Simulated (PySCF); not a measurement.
## Electronic structure of C$_{6}$H$_{8}$N$_{2}$ in real space

```tsv
atom	x (Å)	y (Å)	z (Å)
C	-1.5746	1.6143	0.0345
C	-0.9873	0.5314	0.4698
C	-1.1379	-0.9128	0.7662
C	-1.3233	-1.8249	-0.3051
N	-1.4828	-2.5630	-1.1661
C	0.2053	-0.1817	0.9122
C	1.3381	-0.4569	-0.0721
N	2.3174	0.6063	-0.1488
H	-2.6159	1.6220	-0.2437
H	-1.0414	2.5472	-0.0563
H	-1.6605	-1.2045	1.6719
H	0.5439	-0.0236	1.9329
H	1.8592	-1.3744	0.2193
H	0.9215	-0.6054	-1.0724
H	1.8789	1.4728	-0.4408
H	2.7520	0.7621	0.7546
```

Geometry: GFN2-xTB.

The calculation used B3LYP/def2-SVPD, SCF density, gas phase (PySCF).

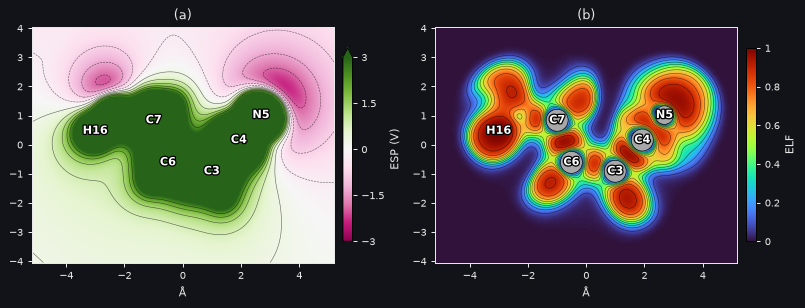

Figure 1. (a) molecular electrostatic potential; (b) electron localisation function on the plane of atoms C3, C6 and C7. Grey discs cover the atomic cores in the ELF map.

### Describe what can be read from this map.

- Atoms in the plane: C, N and H.
- C–N (1.15 Å): the ELF peaks at about 0.85 between the atoms; a multiple bond.
- C–C (1.42 Å): the ELF peaks at about 0.95 between the atoms (localised, covalent bonding).
- The ELF also peaks beside N5 and N8, away from the bonds: lone-pair regions.
- In this plane, outside the dense part of the molecule, the potential is most negative (−2.3 V) near N5.

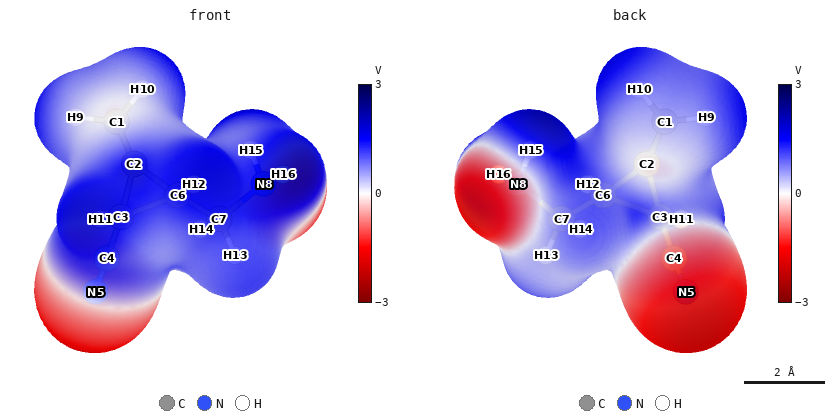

Figure 2. The electrostatic potential painted on the density surface at 0.004 e/bohr³, seen from the front and from behind; red is negative and blue positive.

### Which sites attract a positive test charge, and which a negative one?

A positive charge is drawn to the negative regions and a negative charge to the positive ones. The most negative region (about −2.1 V) lies over N5, the most positive (about +2.2 V) over H15 and H16. N5 is a likely acceptor of a hydrogen bond.

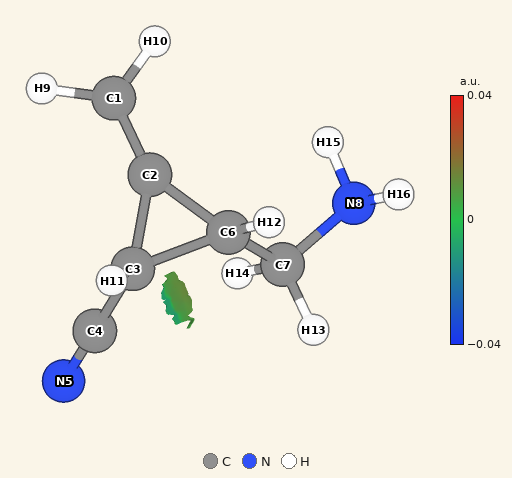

Figure 3. Non-covalent interaction (NCI) plot: the surface where the reduced density gradient is 0.6, for densities under 0.05 a.u., coloured by sign(λ₂)ρ; seen at a tilt.

### Which non-covalent interactions does the plot reveal?

Near H14, C4 and C7: mostly steric crowding (olive to red).

The TDDFT B3LYP/def2-SVPD run behind this (16 atoms in its input) took 44 s of wall time on one thread of Arm Neoverse V2, with a peak memory of 0.88 GiB. The host was shared with other jobs, which can slow a run.
